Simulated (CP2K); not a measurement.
# [GeH3]− (SMILES [GeH3-]): PM6

What is the vertical ionisation energy of [GeH3]− at PM6? 

The calculation is run with CP2K 2026.2.

5 further runs of the same task are left out: 5 set aside as unsound or not needed.

### 1 Starting point

[GeH3]− has 4 atoms, charge -1, and is taken as a singlet. SMILES: `[GeH3-]`. The shape comes from GFN2-xTB, which is rough for such elements, and wasn't checked as a minimum.

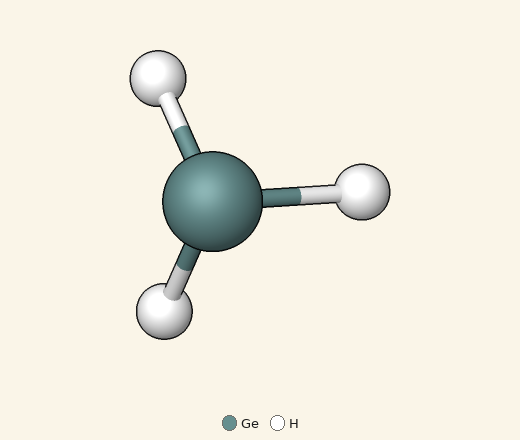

Viewed from a chosen angle; germanium teal, hydrogen white.

### 2 Energy and forces at PM6

mol.inp reads:

```
&FORCE_EVAL
   METHOD QS
   &DFT
      CHARGE -1
      MULTIPLICITY 1
      # Quickstep
      &QS
         METHOD PM6
         EPS_DEFAULT 1.0E-10
         &SE
            &COULOMB
               CUTOFF [angstrom] 50
               RC_RANGE [angstrom] 0
            &END COULOMB
            &EXCHANGE
               CUTOFF [angstrom] 50
               RC_RANGE [angstrom] 0
            &END EXCHANGE
         &END SE
      &END QS
      &POISSON
         PERIODIC NONE
         POISSON_SOLVER ANALYTIC
      &END POISSON
      # self-consistent field
      &SCF
         SCF_GUESS ATOMIC
         EPS_SCF 1.0E-06
         MAX_SCF 100
         ADDED_MOS 8
         &DIAGONALIZATION
            ALGORITHM STANDARD
         &END DIAGONALIZATION
         &MIXING
            METHOD DIRECT_P_MIXING
            ALPHA 0.4
         &END MIXING
      &END SCF
      &PRINT
         &MOMENTS
            PERIODIC F
            REFERENCE COM
            MAX_MOMENT 1
         &END MOMENTS
         &MO ON
            ENERGIES T
            OCCUPATION_NUMBERS T
            NDIGITS 6
            &EACH
               QS_SCF 0
            &END EACH
            ADD_LAST NUMERIC
         &END MO
         &HIRSHFELD OFF
         &END HIRSHFELD
      &END PRINT
   &END DFT
   # atoms, cell and kinds
   &SUBSYS
      # vacuum box
      &CELL
         ABC [angstrom] 13.9 14.3 13.7
         PERIODIC NONE
      &END CELL
      &COORD
         Ge     0.468920    -0.274960    -0.542070
         H      0.935040     0.154290     1.089240
         H     -0.940860    -1.090590     0.102250
         H     -0.463100     1.211260    -0.649430
      &END COORD
      &TOPOLOGY
         &CENTER_COORDINATES
         &END CENTER_COORDINATES
      &END TOPOLOGY
   &END SUBSYS
   &PRINT
      &FORCES ON
      &END FORCES
   &END PRINT
&END FORCE_EVAL

&GLOBAL
   PROJECT_NAME mol
   RUN_TYPE ENERGY_FORCE
   PRINT_LEVEL MEDIUM
&END GLOBAL
```

Started as:

```console
$ OMP_NUM_THREADS=1 cp2k.psmp mol.inp > mol.out
```

Standard output:

```text
CP2K| version string:                                       CP2K version 2026.2
 CP2K| Input file name                                                   mol.inp

 GLOBAL| Basis set file name                                           BASIS_SET
 GLOBAL| Potential file name                                           POTENTIAL
 GLOBAL| Coordinate file name                                      __STD_INPUT__
 GLOBAL| Method name                                                        CP2K
 GLOBAL| Project name                                                        mol
 GLOBAL| Run type                                                   ENERGY_FORCE
 GLOBAL| FFT library                                                       FFTW3
 GLOBAL| Diagonalization library                                       ScaLAPACK
 GLOBAL| Global print level                                               MEDIUM
 GLOBAL| Total number of message passing processes                             1
 GLOBAL| Number of threads for this process                                    1
 GLOBAL| CPU model name                                                  UNKNOWN

 CELL| Volume [angstrom^3]:                                          2723.149000
 CELL| Vector a [angstrom]:      13.900     0.000     0.000   |a| =    13.900000
 CELL| Vector b [angstrom]:       0.000    14.300     0.000   |b| =    14.300000
 CELL| Vector c [angstrom]:       0.000     0.000    13.700   |c| =    13.700000
 CELL| Angle (b,c), alpha [degree]:                                    90.000000
 CELL| Angle (a,c), beta  [degree]:                                    90.000000
 CELL| Angle (a,b), gamma [degree]:                                    90.000000
 CELL| Numerically orthorhombic:                                             YES
 CELL| Periodicity                                                          NONE

 GENERATE|  Preliminary Number of Bonds generated:                             0
 GENERATE|  Achieved consistency in connectivity generation.

                                   2008 - 2015

 SEMIEMPIRICAL|                             Coulomb Integral cutoff/taper values
 SEMIEMPIRICAL| Cutoff [a.u.]                                             94.486
 SEMIEMPIRICAL| Taper  [a.u.]                                             94.486
 SEMIEMPIRICAL| Range  [a.u.]                                              0.000

 SEMIEMPIRICAL|                            Exchange Integral cutoff/taper values
 SEMIEMPIRICAL| Cutoff [a.u.]                                             94.486
 SEMIEMPIRICAL| Taper  [a.u.]                                             94.486
 SEMIEMPIRICAL| Range  [a.u.]                                              0.000

 *** WARNING in qs_environment.F:2210 :: More added MOs requested than     ***
 *** available. The full set of unoccupied MOs will be used. Use           ***
 *** 'ADDED_MOS -1' to always use all available MOs and to get rid of this ***
 *** warning.                                                              ***

 ATOMIC KIND INFORMATION

  1. Atomic kind: Ge                                    Number of atoms:       1

     Orbital Basis Set                                          Germanium_STO-6G

       Number of orbital shell sets:                                           2
       Number of orbital shells:                                               2
       Number of primitive Cartesian functions:                               12
       Number of Cartesian basis functions:                                    4
       Number of spherical basis functions:                                    4
       Norm type:                                                              2

     AE Potential information for                                      Germanium
       Gaussian exponent of the core charge distribution:               1.343725
       Electronic configuration (s p d ...):                       2   2   0   0

  2. Atomic kind: H                                     Number of atoms:       3

     Orbital Basis Set                                           Hydrogen_STO-6G

       Number of orbital shell sets:                                           1
       Number of orbital shells:                                               1
       Number of primitive Cartesian functions:                                6
       Number of Cartesian basis functions:                                    1
       Number of spherical basis functions:                                    1
       Norm type:                                                              2

     AE Potential information for                                       Hydrogen
       Gaussian exponent of the core charge distribution:              12.500000
       Electronic configuration (s p d ...):                       1   0   0   0

 MOLECULE KIND INFORMATION

 All atoms are their own molecule, skipping detailed information

 TOTAL NUMBERS AND MAXIMUM NUMBERS

  Total number of            - Atomic kinds:                                   2
                             - Atoms:                                          4
                             - Shell sets:                                     5
                             - Shells:                                         5
                             - Primitive Cartesian functions:                 30
                             - Cartesian basis functions:                      7
                             - Spherical basis functions:                      7

  Maximum angular momentum of the orbital basis functions:                     1

 MODULE QUICKSTEP: ATOMIC COORDINATES IN ANGSTROM

   Atom Kind Element         X             Y             Z       Z(eff)     Mass
      1    1 Ge   32      7.421830      6.814705      6.088025   4.0000  72.6400
      2    2 H     1      7.887950      7.243955      7.719335   1.0000   1.0079
      3    2 H     1      6.012050      5.999075      6.732345   1.0000   1.0079
      4    2 H     1      6.489810      8.300925      5.980665   1.0000   1.0079

 SCF PARAMETERS         Density guess:                                    ATOMIC
                        --------------------------------------------------------
                        max_scf:                                             100
                        max_scf_history:                                       0
                        max_diis:                                              4
                        --------------------------------------------------------
                        eps_scf:                                        1.00E-06
                        eps_scf_history:                                0.00E+00
                        eps_diis:                                       1.00E-01
                        eps_eigval:                                     1.00E-05
                        --------------------------------------------------------
                        level_shift [a.u.]:                             0.000000
                        added MOs                                         3    0
                        --------------------------------------------------------
                        Mixing method:                           DIRECT_P_MIXING
                        --------------------------------------------------------
                        No outer SCF

 PW_GRID| Information for grid number                                          1
 PW_GRID| Cutoff [a.u.]                                                      1.0
 PW_GRID| spherical cutoff:                                                   NO
 PW_GRID|   Bounds   1             -6       5                Points:          12
 PW_GRID|   Bounds   2             -7       7                Points:          15
 PW_GRID|   Bounds   3             -6       5                Points:          12
 PW_GRID| Volume element (a.u.^3)   8.508         Volume (a.u.^3)     18376.7206
 PW_GRID| Grid span                                                    FULLSPACE

 POISSON| Solver                                                        ANALYTIC
 POISSON| Periodicity                                                       NONE

 Extrapolation method: initial_guess

 Number of electrons:                                                          8
 Number of occupied orbitals:                                                  4
 Number of molecular orbitals:                                                 7

 Number of orbital functions:                                                  7
 Number of independent orbital functions:                                      7

 SCF WAVEFUNCTION OPTIMIZATION

  Step     Update method      Time    Convergence         Total energy    Change
  ------------------------------------------------------------------------------
     1 P_Mix/Diag. 0.40E+00    0.0     0.79881698        -3.1464749996 -3.15E+00
     2 P_Mix/Diag. 0.40E+00    0.0     0.48581087        -3.5433624907 -3.97E-01
     3 P_Mix/Diag. 0.40E+00    0.0     0.29454741        -3.8458240887 -3.02E-01
     4 P_Mix/Diag. 0.40E+00    0.0     0.17871447        -4.0512078580 -2.05E-01
     5 P_Mix/Diag. 0.40E+00    0.0     0.10873273        -4.1833778999 -1.32E-01
     6 P_Mix/Diag. 0.40E+00    0.0     0.06646806        -4.2660689269 -8.27E-02
     7 DIIS/Diag.  0.30E-02    0.0     0.07567437        -4.3169978420 -5.09E-02
     8 DIIS/Diag.  0.38E-02    0.0     0.00428941        -4.3956589695 -7.87E-02
     9 DIIS/Diag.  0.30E-02    0.0     0.02063908        -4.3957128573 -5.39E-05
    10 DIIS/Diag.  0.87E-03    0.0     0.00495501        -4.3957906917 -7.78E-05
    11 DIIS/Diag.  0.34E-04    0.0     0.00018577        -4.3957976998 -7.01E-06
    12 DIIS/Diag.  0.70E-06    0.0     0.00000231        -4.3957977108 -1.09E-08
    13 DIIS/Diag.  0.13E-06    0.0     0.00000020        -4.3957977108 -2.94E-12

  *** SCF run converged in    13 steps ***

  Core-core repulsion energy [eV]:                             97.64987956918225
  Core Hamiltonian energy [eV]:                              -193.83843161517575
  Two-electron integral energy [eV]:                          -46.85437363556842
  Electronic energy [eV]:                                    -217.26561843295997

  Total energy [eV]:                                         -119.61573886377772

  Atomic reference energy [eV]:                               121.07262916214546
  Heat of formation [kcal/mol]:                                33.59669107319861

 MO| EIGENVALUES AND OCCUPATION NUMBERS
 MO|
 MO|  Index      Eigenvalue [a.u.]        Eigenvalue [eV]             Occupation
 MO|      1              -0.382459             -10.407239               2.000000
 MO|      2              -0.184305              -5.015191               2.000000
 MO|      3              -0.184106              -5.009783               2.000000
 MO|      4              -0.102790              -2.797050               2.000000
 MO|      5               0.260009               7.075211               0.000000
 MO|      6               0.260457               7.087383               0.000000
 MO|      7               0.308738               8.401194               0.000000
 MO| Sum:                                                               8.000000
 MO| E(Fermi):           -0.102790 a.u.         -2.797050 eV
 MO| Band gap:            0.362799 a.u.          9.872261 eV

 POPULATION ANALYSIS

  # Atom   Element   Kind        Atomic population                    Net charge
       1      Ge        1                 5.323769                     -1.323769
       2      H         2                 0.891848                      0.108152
       3      H         2                 0.892013                      0.107987
       4      H         2                 0.892370                      0.107630
 # Total charge                           8.000000                     -1.000000

 SE_DIPOLE| Dipole type                                             non-periodic
 SE_DIPOLE| Moment [a.u.]           0.98916589      -0.57857402      -1.14901192
 SE_DIPOLE| Moment [Debye]          2.51420868      -1.47058832      -2.92049672
 SE_DIPOLE| Derivative [a.u.]       0.00000000       0.00000000       0.00000000

 ENERGY| Total FORCE_EVAL ( QS ) energy [hartree]             -4.395797710779055

 FORCES| Atomic forces [hartree/bohr]
 FORCES|   Atom     x               y               z               |f|
 FORCES|      1 -7.61565767E-02  4.48738895E-02  8.75043942E-02   1.24380501E-01
 FORCES|      2 -5.43632269E-03 -1.64026426E-02 -5.47680181E-02   5.74294010E-02
 FORCES|      3  4.73157223E-02  1.85709620E-02 -2.71176726E-02   5.76109918E-02
 FORCES|      4  3.42771771E-02 -4.70422089E-02 -5.61870347E-03   5.84761842E-02
 FORCES| Sum    -2.77555756E-17  4.16333634E-17  1.38777878E-17
 FORCES| Total atomic force                                       5.19259273E-17

 MEMORY| Estimated peak process memory [MiB]                                 138

 -------------------------------------------------------------------------------
 ----                             MULTIGRID INFO                            ----
 -------------------------------------------------------------------------------
 total grid count     :           342              cutoff [a.u.]            1.00

 -------------------------------------------------------------------------------
 -                                                                             -
 -                                T I M I N G                                  -
 -                                                                             -
 -------------------------------------------------------------------------------
 SUBROUTINE                       CALLS  ASD         SELF TIME        TOTAL TIME
                                MAXIMUM       AVERAGE  MAXIMUM  AVERAGE  MAXIMUM
 CP2K                                 1  1.0    0.003    0.003    0.023    0.023
 qs_forces                            1  2.0    0.000    0.000    0.016    0.016
 qs_energies                          1  3.0    0.000    0.000    0.016    0.016
 scf_env_do_scf                       1  4.0    0.000    0.000    0.015    0.015
 scf_env_do_scf_inner_loop           13  5.0    0.001    0.001    0.014    0.014
 qs_scf_new_mos                      13  6.0    0.000    0.000    0.010    0.010
 calculate_dm_sparse                 13  7.0    0.000    0.000    0.007    0.007
 cp_dbcsr_plus_fm_fm_t               13  8.0    0.000    0.000    0.007    0.007
 dbcsr_multiply_generic              13  9.0    0.000    0.000    0.005    0.005
 rebuild_ks_matrix                   14  6.8    0.000    0.000    0.003    0.003
 build_se_fock_matrix                14  7.8    0.000    0.000    0.003    0.003
 qs_ks_update_qs_env                 13  6.0    0.000    0.000    0.003    0.003
 make_m2s                            26 10.0    0.000    0.000    0.003    0.003
 qs_init_subsys                       1  2.0    0.001    0.001    0.003    0.003
 build_fock_matrix_coulomb           14  8.8    0.000    0.000    0.002    0.002
 -------------------------------------------------------------------------------

 -------------------------------------------------------------------------------
```

Wall time 0.26 s (1 thread of Arm Neoverse V1, shared host).

[end of part 1 of 2]
